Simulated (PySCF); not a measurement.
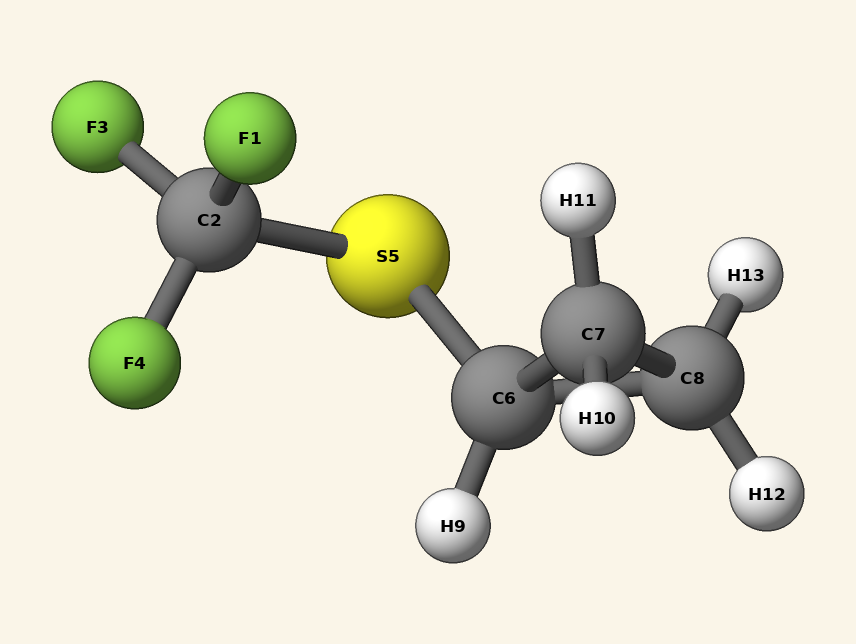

Every bond is drawn as one stick. The computed structure is the end point of a PBE0-D3(BJ)/def2-SVP optimisation. No frequency run is at hand to confirm it as a minimum. Computed with PBE0/pcSseg-1 (PySCF 2.14.0).

List the Mayer bond orders of F1–C2, C2–F3, C2–F4, C2–S5, S5–C6, C6–C7, C6–C8, C6–H9, C7–C8, C7–H10, C7–H11, C8–H12, C8–H13.

```json
{"bond": "F1–C2", "Mayer order": "1.00", "length (Å)": "1.333"}
{"bond": "C2–F3", "Mayer order": "1.02", "length (Å)": "1.328"}
{"bond": "C2–F4", "Mayer order": "1.00", "length (Å)": "1.332"}
{"bond": "C2–S5", "Mayer order": "1.01", "length (Å)": "1.809"}
{"bond": "S5–C6", "Mayer order": "1.00", "length (Å)": "1.783"}
{"bond": "C6–C7", "Mayer order": "0.90", "length (Å)": "1.503"}
{"bond": "C6–C8", "Mayer order": "0.93", "length (Å)": "1.503"}
{"bond": "C6–H9", "Mayer order": "0.93", "length (Å)": "1.094"}
{"bond": "C7–C8", "Mayer order": "0.98", "length (Å)": "1.493"}
{"bond": "C7–H10", "Mayer order": "0.95", "length (Å)": "1.093"}
{"bond": "C7–H11", "Mayer order": "0.95", "length (Å)": "1.092"}
{"bond": "C8–H12", "Mayer order": "0.95", "length (Å)": "1.093"}
{"bond": "C8–H13", "Mayer order": "0.95", "length (Å)": "1.093"}
```

Timing: the PBE0/pcSseg-1 NMR shielding run behind this (13 atoms in its input) took 18 s of wall time on one thread (processor not recorded).
